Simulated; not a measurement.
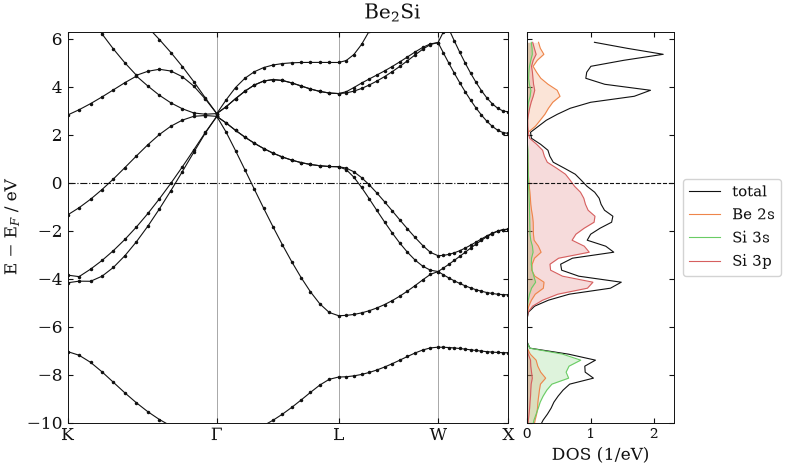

Band structure and density of states. Energies are counted from the Fermi level. The partial curves are projected on Löwdin-orthogonalised atomic shells; they sum to less than the total at higher energies, where shells without a projector contribute.

System: Be$_{2}$Si, space group Fm-3m, 3 atoms in the cell, cell charge +1 e.

```xyz
3
Lattice="0.0000 2.6367 2.6367 2.6367 0.0000 2.6367 2.6367 2.6367 0.0000" Properties=species:S:1:pos:R:3 pbc="T T T"
Be    1.3183    1.3183    1.3183
Be    3.9550    3.9550    3.9550
Si    0.0000    0.0000    0.0000
```

Method: DFT with r2SCAN, PAW plane waves, spin-polarised, 6×6×6 k mesh, Fermi-Dirac smearing of 0.093 eV.

Q: Is there a gap at the Fermi level?

A: A metal: 3 bands cross the Fermi level along this path.

Q: On which lines of the path do bands cross the Fermi level?

A: Bands cross the Fermi level on K–Γ, Γ–L and L–W, and not on W–X.

Q: Which levels at X lie nearest to the Fermi level?

A: At X the nearest levels lie 1.94 eV below and 2.05 eV above the Fermi level.

The structure was built from a prototype or by substitution, so it need not be a known phase. Some starting moments didn't survive the run. The cell carries a charge of +1 e on a uniform background.

Timing: the run behind this (3 atoms in its input) needed 30 s on one thread (processor not recorded). The program was a development build.
